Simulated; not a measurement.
**The 1T-PtTe2 bilayer (AA) between two gates**

Aim: screening and gap of the neutral 1T-PtTe2 bilayer (AA) between oppositely charged gates.

Calculated with an electronic-structure code; plane-wave DFT, PBE-D3(BJ), built-in PAW.

### Step 1. The starting structure

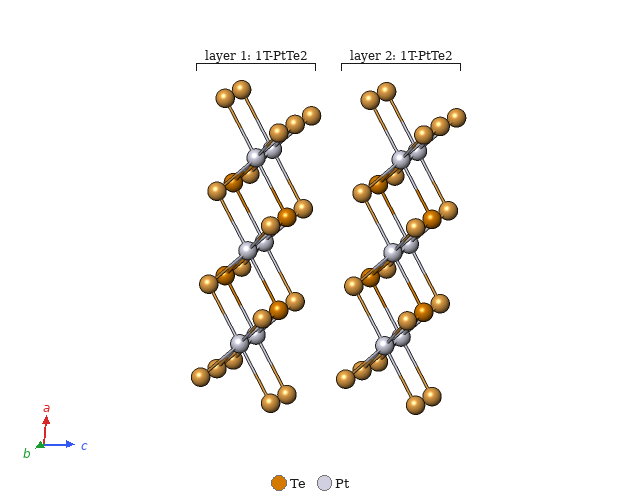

Start, viewed from the side, with the c axis across the page; tellurium orange, platinum light grey. 2×1×1 cells are drawn. Some periodic images of atoms are drawn too.

The cell holds 6 atoms: 4 Te and 2 Pt. Cell: a = 4.020 Å, b = 4.020 Å, c = 47.397 Å, α = 90.0°, β = 90.0°, γ = 120.0°. Regions: layer 1: 1T-PtTe2, 3 atoms (2 Te and 1 Pt); layer 2: 1T-PtTe2, 3 atoms (2 Te and 1 Pt). Vacuum lies along c.

### Step 2. Relaxing the slab

The starting cell is a guess, so the in-plane lattice and the atoms are relaxed first, with the slab cut off from its images along the normal.

File input.yaml:

```yaml
crystal:
  lattice:
    - [4.02, 0.0, 0.0]
    - [-2.01, 3.4814221232, 0.0]
    - [0.0, 0.0, 47.3966535508]
  atoms:
    - { symbol: Te, position: [0.6666666667, 0.3333333333, 0.4135313051] }
    - { symbol: Pt, position: [0.0, 0.0, 0.4393593604] }
    - { symbol: Te, position: [0.3333333333, 0.6666666667, 0.4651874157] }
    - { symbol: Te, position: [0.6666666667, 0.3333333333, 0.5348125843] }
    - { symbol: Pt, position: [0.0, 0.0, 0.5606406396] }
    - { symbol: Te, position: [0.3333333333, 0.6666666667, 0.5864686949] }
  periodic: [true, true, false]
kpoints:
  mp_grid: { grid: [12, 12, 1] }
hamiltonian:
  xc: pbe
  dispersion: d3bj
scf:
  occupations: { method: fermi_dirac, width: 0.05 }
  convergence: { dr2_threshold: 1.0e-09 }
relax:
  f_tol: 0.004
  max_steps: 90
  cell: {}
output:
  write_potential: true
  write_density: true
  volumetric_format: npy
```

The run is started by

```bash
$ dft run input.yaml --threads 4 --pin off --max-ram 16384MiB --backend cpu --events-out ev --progress --plain --runs-dir out
```

Numbers of over 12 decimals in the logs are rounded to 6 here.

The program printed:

```text
Warning: relax.cell: scf.convergence.dr2_threshold = 1e-9 eV is looser than the 1.81204173984e-10 eV advised for a relaxation that steers and ends on the stress (1e-10 eV for each atom of the cell: 6, times the square of relax.cell.stress_2d_tol = 0.05 N/m over 18.2 Å (the atoms' height at the walk's start and 5 Å past either face), 2.748e-2 GPa, over a crystal's default 0.05). What an SCF threshold leaves in a stress goes as its square root, and in the free energy as the threshold itself, and one threshold admits the most on a small cell: [figures from the program's tests cut] Set scf.convergence.dr2_threshold to 1.81204173984e-10 eV or tighter. [rest of the remark cut]
Engine: dft, aarch64-unknown-linux-gnu
Pseudopotentials: kind: paw
Pseudopotential: Te, paw, valence charge 16, recommended cutoff 420 eV (normal), Te.paw
Pseudopotential: Pt, paw, valence charge 18, recommended cutoff 420 eV (normal), Pt.paw
Functional definition: PBE
  parameter kappa = 0.804
  parameter beta = 0.066725
  exchange = pbe_x(kappa = kappa, mu = beta*pi^2/3)
  correlation = pbe_c(beta = beta)
Crystal: 6 atoms, lattice volume = 663.331 Å³
Basis set: ecut = 420 eV, 13011 PW (Γ), exchange–correlation on 54×54×640 points (8 copies of the dense FFT grid, shifted against one another)
Bands: 60, of which v1, the nominal top of the filled ones, is band 50 counted from 1 (49 counted from 0)
Symmetry: 12 space group operations
Space group: P-3m1 (ITA 164), of the structure as read, at distance tolerance 8.7e-5 Å
k-points: 19 of 144
Non-local potential: Te, projectors of the file, l = 0: 2, l = 1: 2, l = 2: 2, l = 3: 2
Non-local potential: Pt, projectors of the file, l = 0: 3, l = 1: 2, l = 2: 2, l = 3: 1
PAW form: soft (Blöchl's): semilocal exchange-correlation on the pseudo side does not see the compensation charge
PAW one-centre angular grid: Te, 590 points (default); XC on 64 Gauss nodes
PAW one-centre angular grid: Pt, 590 points (default); XC on 64 Gauss nodes
Initial density: superposition of atomic densities (neutral atoms: chi_scale 0, normalization atom), corrected by the library's trained network
Initial wavefunctions: pseudopotential atomic-orbital guess
Functional: x = pbe(κ = 0.804, μ = 0.219515), c = pbe(β = 0.066725)
SCF iter   1: F=—  HF=-52969.954851 eV  |F-HF|=—  |Δ(HF+E_count)|=         —  Δρ=1.37e-3  dr2=2.85e-2  ethr=1.77e-3  ⟨swp⟩=16.5  Hψ=7255  notcnv=0  defer=20
preconditioner: auto → LDOS  [insulator: Δε(μ)=0.272 eV  Ē_g=8.923 eV  σ=0.050 eV  W_gap=0.50  n_scr=108 (ndim 8)  ℏωp=9.6 eV  f_vac=0.746  D(μ)=1.06/eV (n_scr^D=8)  ε∞_Penn≈2.1  β→1.0]
SCF iter   2: F=—  HF=-52969.946329 eV  |F-HF|=—  |Δ(HF+E_count)|=   8.52e-3  Δρ=1.36e-3  dr2=4.42e-2  ethr=2.85e-5  ⟨swp⟩=4.8  Hψ=3471  notcnv=0  defer=53
SCF iter   3: F=—  HF=-52969.938928 eV  |F-HF|=—  |Δ(HF+E_count)|=   7.40e-3  Δρ=3.41e-4  dr2=5.33e-3  ethr=2.85e-5  ⟨swp⟩=3.2  Hψ=2290  notcnv=0  defer=53
SCF iter   4: F=—  HF=-52969.938246 eV  |F-HF|=—  |Δ(HF+E_count)|=   6.81e-4  Δρ=1.15e-4  dr2=2.96e-4  ethr=5.33e-6  ⟨swp⟩=3.2  Hψ=1919  notcnv=0  defer=53
SCF iter   5: F=—  HF=-52969.938193 eV  |F-HF|=—  |Δ(HF+E_count)|=   5.35e-5  Δρ=2.21e-5  dr2=4.64e-6  ethr=2.96e-7  ⟨swp⟩=3.8  Hψ=2405  notcnv=0  defer=53
SCF iter   6: F=—  HF=-52969.938341 eV  |F-HF|=—  |Δ(HF+E_count)|=   1.48e-4  Δρ=9.75e-6  dr2=1.12e-6  ethr=4.64e-9  ⟨swp⟩=3.7  Hψ=2617  notcnv=0  defer=53
SCF iter   7: F=—  HF=-52969.938341 eV  |F-HF|=—  |Δ(HF+E_count)|=   4.54e-7  Δρ=2.20e-6  dr2=6.79e-8  ethr=1.12e-9  ⟨swp⟩=3.1  Hψ=2028  notcnv=0  defer=53
SCF iter   8: F=—  HF=-52969.938341 eV  |F-HF|=—  |Δ(HF+E_count)|=   1.11e-7  Δρ=1.15e-6  dr2=1.02e-8  ethr=6.79e-11  ⟨swp⟩=3.4  Hψ=2313  notcnv=0  defer=53
SCF iter   9: F=-52969.938341 eV  HF=-52969.938341 eV  |F-HF|=6.81e-9  |Δ(HF+E_count)|=   3.52e-8  Δρ=2.38e-7  dr2=3.14e-10  ethr=1.00e-12  ⟨swp⟩=10.1  Hψ=9117  notcnv=0
SCF 1 converged in 9 iterations: F = -52969.938341 eV  dr2 = 3.14e-10
  greatest PAW one-centre occupation: 1.000 electrons in one spin orbital (limit 2), on the Pt atom at site 4 (counted from 0), in its partial waves of l = 0
relax step   1: F+E_penalty+E_count = -52969.93834121 eV  Δ(F+E_penalty+E_count) = +0.000e0 eV  max|allowed force component| = 2.008e0 eV/Å  Δτ_max = 0.0000 Å  P = +8.386 N/m  Ω = 663.331 Å³  fix = [c, alpha, beta]  reactions: c +0.000 N/m  (9 SCF iters, accepted)
Crystal: 6 atoms, lattice volume = 671.021 Å³
Basis set: ecut = 420 eV, 13131 PW (Γ), exchange–correlation on 54×54×640 points (8 copies of the dense FFT grid, shifted against one another)
Initial density: handed on by an earlier stage of this run
Initial wavefunctions: those handed on with the density
iter 1 solved again at ethr=1.41e-4 eV; its pass at ethr=3.10e-3 eV (dr2=1.41e-1 eV) is discarded
SCF iter   1: F=—  HF=-52970.570317 eV  |F-HF|=—  |Δ(HF+E_count)|=         —  Δρ=5.08e-3  dr2=1.46e-1  ethr=1.41e-4  ⟨swp⟩=4.8  Hψ=7264  notcnv=0
preconditioner: auto → LDOS  [metal: Δε(μ)=0.062 eV  Ē_g=8.336 eV  σ=0.050 eV  W_gap=0.28  n_scr=106 (ndim 8)  ℏωp=9.5 eV  f_vac=0.738  D(μ)=2.20/eV (n_scr^D=10)  β→1.0]
SCF iter   2: F=—  HF=-52970.573350 eV  |F-HF|=—  |Δ(HF+E_count)|=   3.03e-3  Δρ=2.63e-3  dr2=1.19e-1  ethr=1.41e-4  ⟨swp⟩=4.8  Hψ=3282  notcnv=0  defer=14
SCF iter   3: F=—  HF=-52970.549719 eV  |F-HF|=—  |Δ(HF+E_count)|=   2.36e-2  Δρ=6.90e-4  dr2=7.08e-3  ethr=1.19e-4  ⟨swp⟩=4.1  Hψ=2509  notcnv=0  defer=32
SCF iter   4: F=—  HF=-52970.548201 eV  |F-HF|=—  |Δ(HF+E_count)|=   1.52e-3  Δρ=1.71e-4  dr2=3.29e-4  ethr=7.08e-6  ⟨swp⟩=3.1  Hψ=2342  notcnv=0  defer=35
SCF iter   5: F=—  HF=-52970.548243 eV  |F-HF|=—  |Δ(HF+E_count)|=   4.17e-5  Δρ=4.02e-5  dr2=1.18e-5  ethr=3.29e-7  ⟨swp⟩=4.2  Hψ=2713  notcnv=0  defer=35
SCF iter   6: F=—  HF=-52970.548258 eV  |F-HF|=—  |Δ(HF+E_count)|=   1.51e-5  Δρ=1.32e-5  dr2=2.13e-6  ethr=1.18e-8  ⟨swp⟩=3.4  Hψ=2525  notcnv=0  defer=35
SCF iter   7: F=—  HF=-52970.548379 eV  |F-HF|=—  |Δ(HF+E_count)|=   1.21e-4  Δρ=4.96e-6  dr2=3.74e-7  ethr=2.13e-9  ⟨swp⟩=3.3  Hψ=2348  notcnv=0  defer=35
SCF iter   8: F=—  HF=-52970.548379 eV  |F-HF|=—  |Δ(HF+E_count)|=   3.80e-8  Δρ=1.34e-6  dr2=1.72e-8  ethr=3.74e-10  ⟨swp⟩=2.8  Hψ=1769  notcnv=0  defer=35
SCF iter   9: F=—  HF=-52970.548379 eV  |F-HF|=—  |Δ(HF+E_count)|=   1.73e-7  Δρ=3.51e-7  dr2=1.58e-9  ethr=1.72e-11  ⟨swp⟩=3.2  Hψ=2279  notcnv=0  defer=35
SCF iter  10: F=-52970.548379 eV  HF=-52970.548379 eV  |F-HF|=2.56e-9  |Δ(HF+E_count)|=   5.08e-8  Δρ=1.04e-7  dr2=8.43e-11  ethr=1.00e-12  ⟨swp⟩=11.1  Hψ=7723  notcnv=0
SCF 2 converged in 10 iterations: F = -52970.548379 eV  dr2 = 8.43e-11
[...]
SCF iter   8: F=—  HF=-52970.701002 eV  |F-HF|=—  |Δ(HF+E_count)|=   2.93e-7  Δρ=2.24e-6  dr2=1.04e-7  ethr=4.93e-10  ⟨swp⟩=3.1  Hψ=2147  notcnv=0  defer=13
SCF iter   9: F=—  HF=-52970.701002 eV  |F-HF|=—  |Δ(HF+E_count)|=   9.80e-8  Δρ=9.06e-7  dr2=5.25e-9  ethr=1.04e-10  ⟨swp⟩=3.2  Hψ=2252  notcnv=0  defer=13
SCF iter  10: F=-52970.701002 eV  HF=-52970.701002 eV  |F-HF|=3.68e-9  |Δ(HF+E_count)|=   1.38e-8  Δρ=2.78e-7  dr2=6.75e-10  ethr=1.00e-12  ⟨swp⟩=12.3  Hψ=8562  notcnv=0
SCF 3 converged in 10 iterations: F = -52970.701002 eV  dr2 = 6.75e-10
relax step   3: F+E_penalty+E_count = -52970.70100248 eV  Δ(F+E_penalty+E_count) = -1.526e-1 eV  max|allowed force component| = 1.976e-1 eV/Å  Δτ_max = 0.1949 Å  P = -0.899 N/m  Ω = 657.138 Å³  energy of the carried Pulay correction = +3.779e-4 eV  fix = [c, alpha, beta]  reactions: c -0.000 N/m  (10 SCF iters, accepted)
[...]
relax step   4: F+E_penalty+E_count = -52970.70188515 eV  Δ(F+E_penalty+E_count) = -8.827e-4 eV  max|allowed force component| = 2.747e-1 eV/Å  Δτ_max = 0.1496 Å  P = +0.616 N/m  Ω = 657.070 Å³  energy of the carried Pulay correction = +3.820e-4 eV  fix = [c, alpha, beta]  reactions: c +0.000 N/m  (10 SCF iters, accepted)
[...]
relax step   5: F+E_penalty+E_count = -52970.71942593 eV  Δ(F+E_penalty+E_count) = -1.754e-2 eV  max|allowed force component| = 2.397e-2 eV/Å  Δτ_max = 0.0713 Å  P = +0.086 N/m  Ω = 659.708 Å³  energy of the carried Pulay correction = +2.206e-4 eV  fix = [c, alpha, beta]  reactions: c +0.000 N/m  (9 SCF iters, accepted)
[...]
relax step   6: F+E_penalty+E_count = -52970.71951132 eV  Δ(F+E_penalty+E_count) = -8.539e-5 eV  max|allowed force component| = 8.882e-3 eV/Å  Δτ_max = 0.0038 Å  P = -0.049 N/m  Ω = 659.887 Å³  energy of the carried Pulay correction = +2.097e-4 eV  fix = [c, alpha, beta]  reactions: c -0.000 N/m  (7 SCF iters, accepted)
[...]
relax step   7: F+E_penalty+E_count = -52970.71953161 eV  Δ(F+E_penalty+E_count) = -2.029e-5 eV  max|allowed force component| = 3.782e-5 eV/Å  Δτ_max = 0.0005 Å  P = -0.002 N/m  Ω = 659.756 Å³  energy of the carried Pulay correction = +2.177e-4 eV  fix = [c, alpha, beta]  reactions: c -0.000 N/m  (6 SCF iters, accepted)
Initial wavefunctions: pseudopotential atomic-orbital guess (no wavefunctions were taken with the density)
iter 1 solved again at ethr=8.39e-7 eV; its pass at ethr=3.10e-3 eV (dr2=8.39e-4 eV) is discarded
SCF iter   1: F=—  HF=-52970.719203 eV  |F-HF|=—  |Δ(HF+E_count)|=         —  Δρ=4.31e-6  dr2=3.41e-8  ethr=8.39e-7  ⟨swp⟩=5.8  Hψ=11727  notcnv=0
eigensolver tolerance schedule: the retry pair's looser diagonalisation over-reported the residual by 24593.76 of it (diagonalisation noise at an unbounded share of the residual, at the tolerance the schedule requests for it); recorded, not acted on — ethr = c·dr2/N_el stays at c = 1.0e-1
SCF iter   2: F=—  HF=-52970.719323 eV  |F-HF|=—  |Δ(HF+E_count)|=   1.20e-4  Δρ=2.69e-6  dr2=6.43e-8  ethr=3.41e-11  ⟨swp⟩=5.9  Hψ=4590  notcnv=0
SCF iter   3: F=—  HF=-52970.719323 eV  |F-HF|=—  |Δ(HF+E_count)|=   1.57e-8  Δρ=9.74e-7  dr2=4.72e-9  ethr=3.41e-11  ⟨swp⟩=3.0  Hψ=2280  notcnv=0
SCF iter   4: F=—  HF=-52970.719323 eV  |F-HF|=—  |Δ(HF+E_count)|=   6.14e-9  Δρ=3.51e-7  dr2=1.48e-9  ethr=4.72e-12  ⟨swp⟩=3.0  Hψ=2475  notcnv=0
SCF iter   5: F=-52970.719323 eV  HF=-52970.719323 eV  |F-HF|=1.75e-10  |Δ(HF+E_count)|=  3.35e-10  Δρ=1.34e-7  dr2=2.16e-10  ethr=1.00e-12  ⟨swp⟩=19.4  Hψ=8933  notcnv=0
SCF 8 converged in 5 iterations: F = -52970.719323 eV  dr2 = 2.16e-10
relax step   8: F+E_penalty+E_count = -52970.71932333 eV  Δ(F+E_penalty+E_count) = +2.083e-4 eV  max|allowed force component| = 3.305e-5 eV/Å  Δτ_max = 0.0000 Å  P = -0.004 N/m  Ω = 659.756 Å³  fix = [c, alpha, beta]  reactions: c -0.000 N/m  stress off target by 3.63e-3 N/m on what of the cell is left free  SCF on the basis re-selected at this cell (its energy is not comparable with the rows above)  (5 SCF iters)
basis re-selected at this cell: Δ(F+E_penalty+E_count) = +2.083e-4 eV, ΔP = -0.001 N/m vs the last step (what re-selecting the basis moved, of the pressure what is left beyond the Pulay correction that the steps carried, after the strain that the cell walked since its last selection, with what the two solves' SCF thresholds leave and, on support functions, any second-order correction that the steps lacked; it is no m [...]
WARN: The output density's exchange-correlation potential varies sharply where the density is thin. Do not read a vacuum level from v_tot or v_xc, or from such a field of the output density. On a cell that repeats whose density bears no net charge and no dipole along the vacuum's axis use v_es (v_loc + v_h of the components); under efield.dipole_correction with no amplitude use v_es + v_field, which holds any externa [...]
SCF converged after 5 iterations
Free energy (F): -52970.719323 eV
Harris-Foulkes:  -52970.719323 eV  (|F-HF|=1.75e-10)
Internal energy: -52970.700459 eV  (E = F + TS)
E sigma→0 (E₀):  -52970.709891 eV
Entropy (-TS):   -0.018864 eV (-3.144 meV/atom)
Fermi energy:    -4.260785 eV
--- Per-component energies (eV) ---
  E_band       = -3201.807213
  E_kinetic    = 2000.904819
  E_local      = -565115.890203  (includes V_loc(G=0)·N_el)
  E_nonlocal   = -843.115249
  E_hartree    = 281940.033766
  E_xc         = -1022.484154
  E_vxc        = -1024.620487  (∫ρ·V_xc dr)
  E_paw        = -37558.584447  (= ΣΔE_a)
  E_vpaw       = -2099.149931  (= ΣTr[D̂ρ^β])
  E_aug_tail   = -0.000273  (compensation charges beyond the density's cutoff)
  E_ewald      = 267631.121739
  E_disp       = -2.686457  (pairwise vdW)
  E_smearing   = -0.018864  (= −TS)
  E_closure    = -0.000000  (closes the sum)
  Σ components = -52970.719323   (vs F -52970.719323, Δ=0.00e0)
--- Forces (eV/Å), atoms counted from 1 ---
  atom   1  Te    -0.00000000    -0.00000000    -0.00001915
  atom   2  Pt    -0.00000000     0.00000000    -0.00003305
  atom   3  Te     0.00000000     0.00000000     0.00001750
  atom   4  Te    -0.00000000    -0.00000000    -0.00001750
  atom   5  Pt     0.00000000    -0.00000000     0.00003305
  atom   6  Te    -0.00000000     0.00000000     0.00001915
  max |Σ_I F_I| component: 3.90e-18 eV/Å
--- 2D stress c σ (N/m, compression-positive) ---
       -0.003626      -0.000000      -0.000000
        0.000000      -0.003626       0.000000
       -0.000000       0.000000      -0.000000
  P = ½ c Tr σ = -0.0036 N/m
--- Band table (eV; the first three rows and the last of 19) ---
  k-point 0: bands = [... 46 lower, -5.2327, -4.7790, -4.7790, -3.9550, -2.9150, -2.9150, -2.2660, -2.2660, ... 6 higher]
  k-point 1: bands = [... 46 lower, -5.3058, -5.0626, -4.8212, -3.8498, -3.2267, -3.0481, -2.7827, -2.3266, ... 6 higher]
  k-point 2: bands = [... 46 lower, -5.5502, -5.2510, -5.0096, -4.6877, -3.6594, -3.2660, -2.9383, -2.4310, ... 6 higher]
  k-point 18: bands = [... 46 lower, -6.8277, -6.8277, -6.2652, -6.2652, -4.2127, -4.2127, -2.7360, -2.7360, ... 6 higher]
  the weakly bound empty levels are not read free of the cell's end (no_gap_told)
--- Relaxed structure (7 steps of the walk, 7 accepted, 1 SCFs on fresh bases) ---
  F+E_penalty+E_count = -52970.71932333 eV   max|allowed force component| = 3.305e-5 eV/Å   (the final SCF, on the basis selected at the relaxed cell)
  cell:  # Å, volume = 659.7558 Å³
    - [4.009151, 0, 0]
    - [-2.004576, 3.472027, 0]
    - [0, 0, 47.3966535508]
  atoms:
    - { symbol: Te, position: [0.666667, 0.333333, 0.415865] }
    - { symbol: Pt, position: [1.5880465510886521e-18, 3.1760931021773034e-18, 0.445663] }
    - { symbol: Te, position: [0.333333, 0.666667, 0.474321] }
    - { symbol: Te, position: [0.666667, 0.333333, 0.525679] }
    - { symbol: Pt, position: [-1.5880465510886513e-18, -3.1760931021773042e-18, 0.554337] }
    - { symbol: Te, position: [0.333333, 0.666667, 0.584135] }
```

The job ended after 93 s (4 threads of Arm Neoverse V1, shared host; peak memory 1.5 GiB).

The steps of the relaxation:

```
step  energy less that of the first step (eV)  largest force component (eV/Å)  volume (Å³)
   1                                   0.0000                          2.0078       663.33
   2                                  -0.6100                          0.3803       671.02
   3                                  -0.7627                          0.1976       657.14
   4                                  -0.7635                          0.2747       657.07
   5                                  -0.7811                          0.0240       659.71
   6                                  -0.7812                          0.0089       659.89
   7                                  -0.7812                          0.0000       659.76
  8*                                  -0.7810                          0.0000       659.76
```

Relaxation steps marked * repeat the geometry before them on a plane-wave basis chosen anew for their cell, so energy and pressure can jump there.

The run keeps the 12 symmetry operations that it works with, so distortions that break them were not tested.

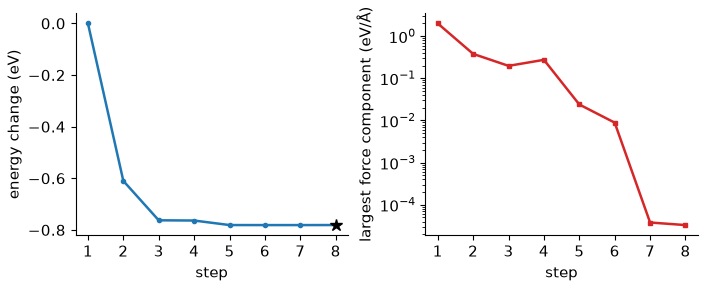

Energy and largest force along the relaxation. Stars mark steps on a basis chosen anew.

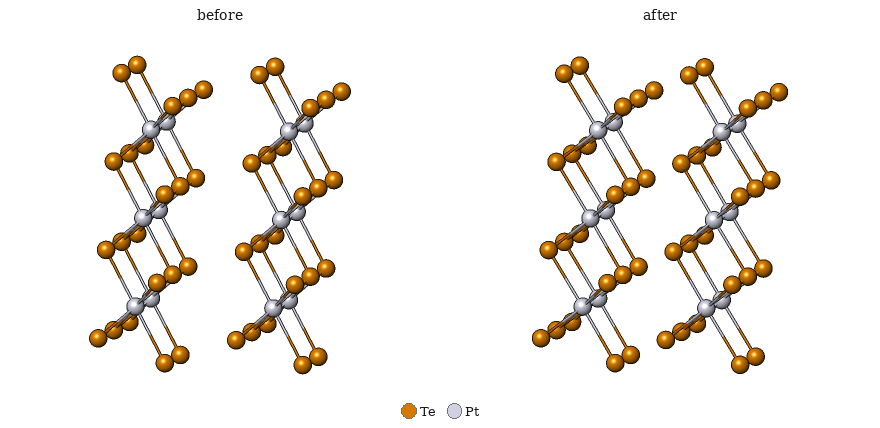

Before and after, at one scale.

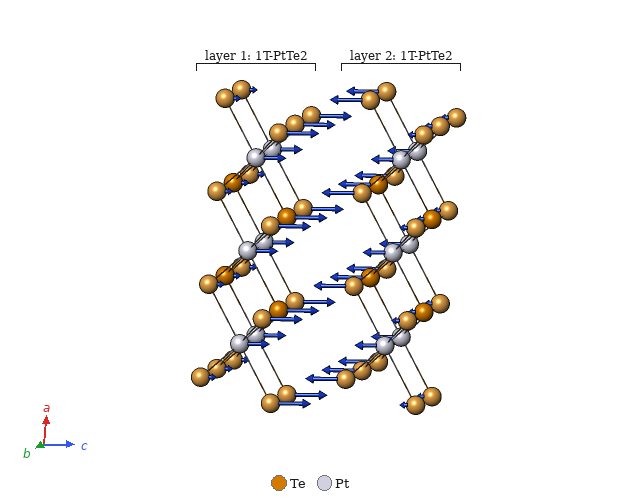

Displacements in the relaxation, exaggerated, measured against the changing cell; the longest in the cell stands for 0.43 Å. 2×1×1 cells are drawn. Some periodic images of atoms are drawn too.

| cell as run | before | after | change |
| --- | --- | --- | --- |
| a (Å) | 4.020 | 4.009 | -0.3 % |
| b (Å) | 4.020 | 4.009 | -0.3 % |

The atoms that moved most (Å, along periodic axes as changes of fractional coordinates times the final cell, across vacuum about the mean position):

```csv
atom,dx,dy,dz,length
Te3,0.000,0.000,0.433,0.433
Te4,0.000,0.000,-0.433,0.433
Pt2,0.000,0.000,0.299,0.299
Pt5,0.000,0.000,-0.299,0.299
Te1,0.000,0.000,0.111,0.111
Te6,0.000,0.000,-0.111,0.111
```

Final coordinates:

```xyz
6
Lattice="4.0092 0.0000 0.0000 -2.0046 3.4720 0.0000 0.0000 0.0000 47.3967" Properties=species:S:1:pos:R:3
Te    2.0046    1.1573   19.7106
Pt    0.0000    0.0000   21.1229
Te    0.0000    2.3147   22.4812
Te    2.0046    1.1573   24.9154
Pt    0.0000    0.0000   26.2737
Te    0.0000    2.3147   27.6861
```

This step gave:

| Item | Value |
| --- | --- |
| energy at zero smearing | -52970.7099 eV |

The lattice constant a goes from 4.020 to 4.009 Å.

(Part 1 of 3 ends here.)

[Logs are printed without paths, hosts, clocks, repeated set-up lines and the standing remarks that a program may print on its own settings, such as how far it seeks lower states.]

[Hosts, paths, dates, database ids (printed as entryN), source tags and the programs' standing remarks are cut or masked in the printed files.]

[Maps of the electrostatic potential energy from the program leave out the sawtooth potential of an applied field or a dipole correction, so their vacuum need not be flat; planar profiles and work functions include it.]
